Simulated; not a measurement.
## Electronic structure of CH$_{6}$BNOSi (SMILES CB1O[SiH]1N) in real space

The calculation's input:

```
crystal:
  periodic: [false, false, false]
  atoms:
    - { symbol: C, position_ang: [-1.24, -1.6101, 0.284] }
    - { symbol: B, position_ang: [-0.2025, -0.5779, 0.855] }
    - { symbol: O, position_ang: [1.1819, -0.2713, 1.0878] }
    - { symbol: Si, position_ang: [0.7478, 1.1849, 0.4536] }
    - { symbol: "N", position_ang: [1.3069, 1.3276, -1.2269] }
    - { symbol: H, position_ang: [-2.2873, -1.0691, 0.3196] }
    - { symbol: H, position_ang: [-1.2698, -2.4974, 0.8738] }
    - { symbol: H, position_ang: [-1.0044, -1.7853, -0.79] }
    - { symbol: H, position_ang: [1.0178, 2.2569, 1.4535] }
    - { symbol: H, position_ang: [1.0728, 2.3032, -1.5025] }
    - { symbol: H, position_ang: [0.7422, 0.6816, -1.787] }
basis:
  gaussian: { orbitals: def2-SVP }
hamiltonian:
  xc: b3lyp
  dispersion: d4
relax:
  f_tol: 0.015
  max_steps: 40
output:
  orbitals: {}
```

Command:

```sh
dft run input.yaml --threads 2 --pin off --max-ram 3072MiB --backend cpu --events-out ev --progress --plain --runs-dir out
```

The fields are those of the run's last geometry, not of the input's.

Computed with an electronic-structure code, RKS B3LYP-D4/def2-SVP.

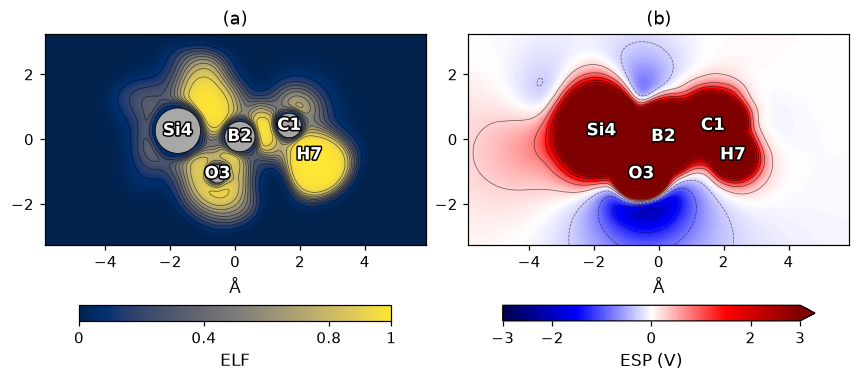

Figure 1. (a) ELF; (b) molecular electrostatic potential on the plane of atoms C1, B2 and Si4. Grey discs cover the atomic cores in the ELF map.

Describe what can be read from this map.

- The section cuts through C, B, O, Si and H sites.
- B–O (1.34 Å): the ELF peaks at about 0.85 between the atoms; a polar covalent bond.
- C–B (1.56 Å): the ELF peaks at about 1 between the atoms, as expected for a covalent bond.
- Si–O (1.81 Å): the ELF peaks at about 0.85 between the atoms; a shared but strongly polarised pair.
- Si–B (1.92 Å): the ELF peaks at about 0.75 between the atoms.
- C–H (1.10 Å): the ELF climbs to about 1 towards the hydrogen, as it does in any bond to H (an ordinary covalent bond to hydrogen).
- The ELF also peaks beside O3, away from the bonds: lone-pair regions.
- In this plane, outside the dense part of the molecule, the potential is most negative (−2.0 V) near O3.

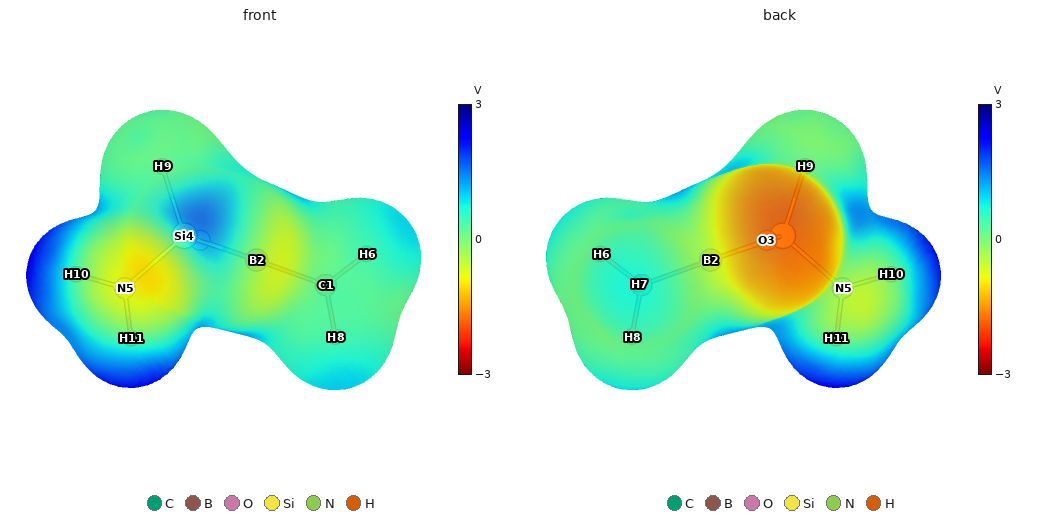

Figure 2. The molecular electrostatic potential painted on the density surface at 0.004 e/bohr³, seen from the front and from behind; the colour scale runs from red (negative) to blue (positive).

Where is the surface potential most negative and most positive?

The most negative region (about −1.8 V, or −42 kcal/mol for a unit charge) lies over O3, the most positive (about +2.3 V, or +53 kcal/mol for a unit charge) over H10 and H11. O3 is a likely acceptor of a hydrogen bond.

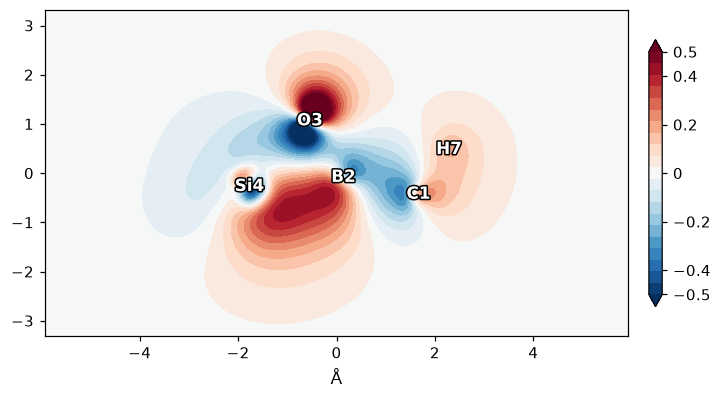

Figure 3. The HOMO on the plane of atoms B2, Si4 and O3 (values in Å⁻³ᐟ²; the overall sign is arbitrary).

Where does this orbital lie, and at what energy?

Its weight (Hirshfeld) is mainly on Si4 (about 35 %), O3 (about 25 %), B2 (about 20 %), N5 (about 10 %) and C1 (about 5 %). Its energy is −6.11 eV.

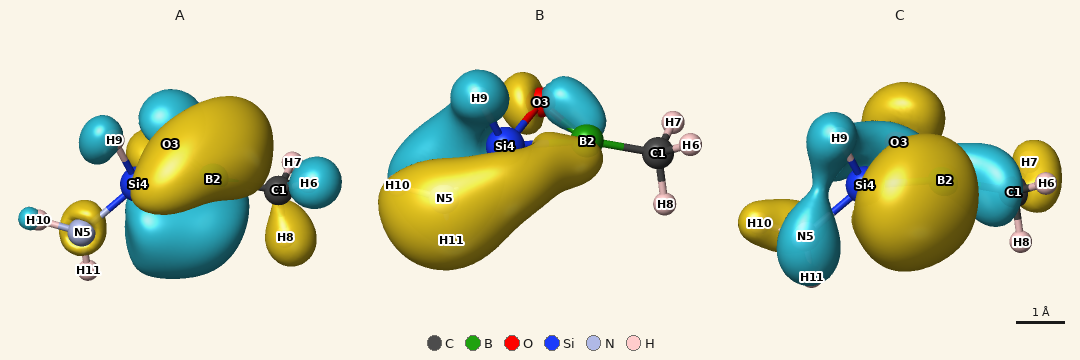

Figure 4. Three frontier orbitals at ±0.08 Å⁻³ᐟ² (yellow and cyan are the two phases), in no order.

Which picture is the HOMO−1, the HOMO and the LUMO?

B is the HOMO−1 (−7.61 eV). Its weight (Hirshfeld) is mainly on N5 (about 65 %) and Si4 (about 15 %). C is the HOMO (−6.11 eV). By Hirshfeld shares it lies mainly on Si4 (about 35 %), O3 (about 25 %), B2 (about 20 %), N5 (about 10 %) and C1 (about 5 %). A is the LUMO (−0.21 eV). It lies mainly on B2 (about 40 %), O3 (about 20 %), Si4 (about 20 %) and C1 (about 5 %).

What is the HOMO–LUMO gap?

5.90 eV between the orbital energies.

The B3LYP-D4/def2-SVP relaxation behind this (11 atoms in its input) took 39 s of wall time on 2 threads of AMD EPYC 7R13 (Zen 3), with a peak memory of 0.25 GiB. The host was shared with other jobs. The program was a development build.
